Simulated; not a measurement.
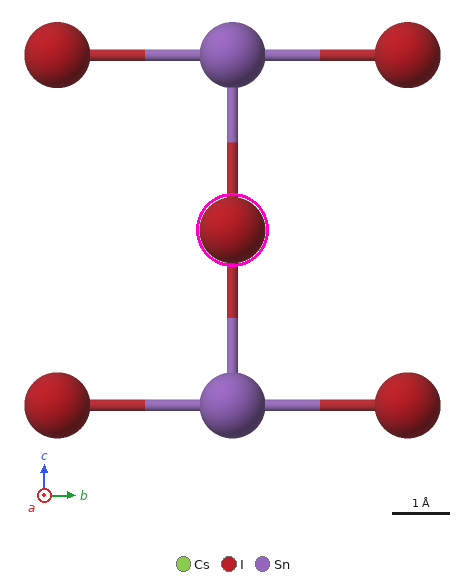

Perfect CsSnI3. The picture is a ball-and-stick view of the atoms within 6.0 Å of one point, in a slice 5.0 Å thick across the line of sight, seen along the a axis.

These are results of an electronic-structure code, DFT, PBEsol, PAW, plane waves, not measurements. (plane-wave cutoff 420 eV; k-point mesh 1 × 1 × 1; mesh shifted by (0.25, 0.25, 0.25); no spin polarisation) Fermi-Dirac smearing of 0.01 eV. The axes drawn are those of the host's conventional cell.

An iodine atom is replaced by caesium at the ringed place, in charge state 0. The supercell has 40 sites, and the atoms are relaxed at the host's cell.

Q: Predict the relaxed surroundings of the defect.

A: In the host the I atom has 2 Sn at 3.08 Å; the Cs atom ends with 2 Sn at 3.75 to 3.77 Å, 1 Cs at 3.77 Å, 3 I at 3.89 to 3.96 Å. Of the host's atoms, a caesium atom moves furthest from its site, by 1.23 Å. The Cs atom itself moves about 1.80 Å from where it was put, the exact value depending on how a shift of the host is counted.

The relaxed defect, seen from the same direction:

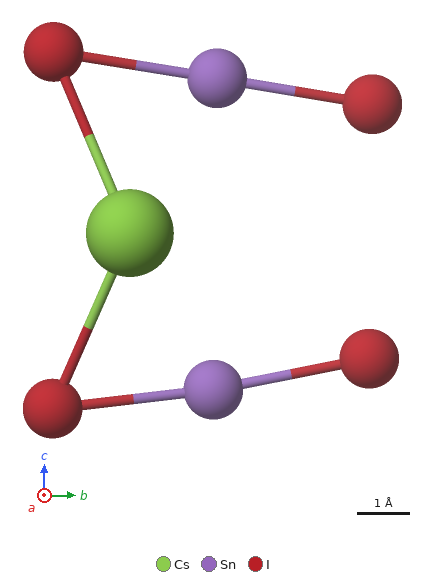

Time and hardware: the PBEsol relaxation behind this (40 atoms in its input) took 18 s of wall time on one NVIDIA GB200 GPU, with 8 threads of Arm Neoverse V2. The machine was shared, so the time is rough. The program was a development build.
